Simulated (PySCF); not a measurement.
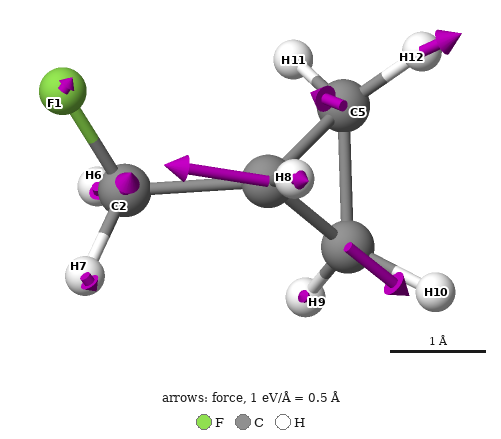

Starting geometry of C$_{4}$H$_{7}$F with the computed forces as purple arrows. A ball-and-stick model, seen at a tilt.

The start comes from GFN2-xTB. Its atoms were then displaced at random by about 0.01 Å.

Computed with PBE0-D3(BJ)/def2-SVP geometry optimisation, gas phase in PySCF. 

Question: What follows when this structure is relaxed?

Answer: It isn't relaxed: the largest force vector, on a C atom, is 2.30 eV/Å. The final displacements have little in common with the starting forces (cosine between the two patterns 0.24). After 7 geometry steps the energy has fallen by 10.4 kJ/mol. The atom that moves furthest after the best rigid fit is the F atom (0.15 Å). Largest moves by element: F 0.15 Å, H 0.14 Å, C 0.04 Å. Some distances before and after: C–C 1.454 → 1.501 Å, C–H 1.067 → 1.093 Å, C–C 1.520 → 1.495 Å, C–C 1.484 → 1.499 Å. Bond angles that change, for instance: F–C–H 104.3° → 108.1°, C–C–H 120.3° → 116.8°, C–C–H 111.3° → 114.2°.

Time and hardware: the PBE0-D3(BJ)/def2-SVP geometry optimisation behind this (12 atoms in its input) took 22 s (wall time) on one thread of Arm Neoverse V2, with a peak memory of 0.43 GiB. The host was shared with other jobs, which can slow a run.
